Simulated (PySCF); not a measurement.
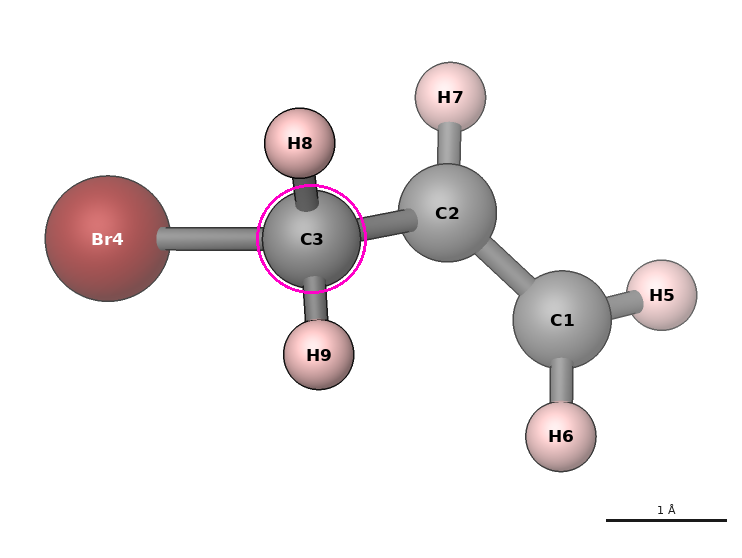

Orthographic view. Distant atoms are faded towards the background colour. The computed structure is the end point of a PBE0-D3(BJ)/def2-SVP optimisation. No frequency run is at hand to confirm it as a minimum.

Q: Which atoms are bonded to the circled atom?

A: The circled atom is C3; it is bonded to C2, Br4, H8, H9.

Q: What is the shortest path along bonds from the circled atom to H6?

A: C3–C2–C1–H6, 3 bonds; through space the two are 2.74 Å apart.

Q: Which two atoms are farthest apart in space?

A: Br4 and H5, 4.74 Å.

Q: Of C2 and C3, which is nearer the viewer?

A: C3; the bond to C2 points away from the viewer, so it looks shorter than its 1.48 Å.

Timing: the PBE0-D3(BJ)/def2-SVP geometry optimisation behind this (9 atoms in its input) took 26 s (wall time) on one thread of Arm Neoverse V1, with a peak memory of 0.41 GiB. The host was shared, so the time is rough.
